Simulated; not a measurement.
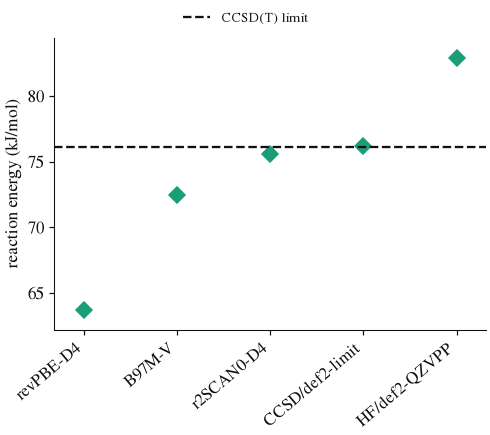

Electronic reaction energy of SiH₃S₂F (F[SiH](S)S) + SiH₃F (F[SiH3]) → Si₂H₄SF₂ (F[SiH2][SiH](F)S) + H₂S (S) (SMILES in brackets) at several levels (functionals in def2-TZVPP unless a basis is named), isolated molecules at PBE0-D4 triple-zeta geometries, minima by their frequencies, no zero-point or thermal terms. The line is frozen-core CCSD(T) at the basis limit (MP2 extrapolated from triple and quadruple zeta, plus CCSD(T) less MP2 in a smaller set).

Q: What do zero-point energy and temperature add?

A: Zero-point change −3.4 kJ/mol; at 298.15 K and 1 bar the CCSD(T) limit plus thermal terms gives an enthalpy of reaction of 75.4 and a free energy of 74.2 kJ/mol (harmonic PBE0-D4 modes, ideal gas).

Q: Give the values.

A:
| level | kJ/mol | less CCSD(T) limit |
| --- | --- | --- |
| revPBE-D4 | 63.7 | −12.4 |
| B97M-V | 72.4 | −3.7 |
| r2SCAN0-D4 | 75.6 | −0.5 |
| CCSD/def2-limit | 76.2 | 0.1 |
| HF/def2-QZVPP | 82.9 | 6.8 |
| CCSD(T) limit | 76.1 | 0.0 |

Known limits of this run: one conformer of each flexible molecule.
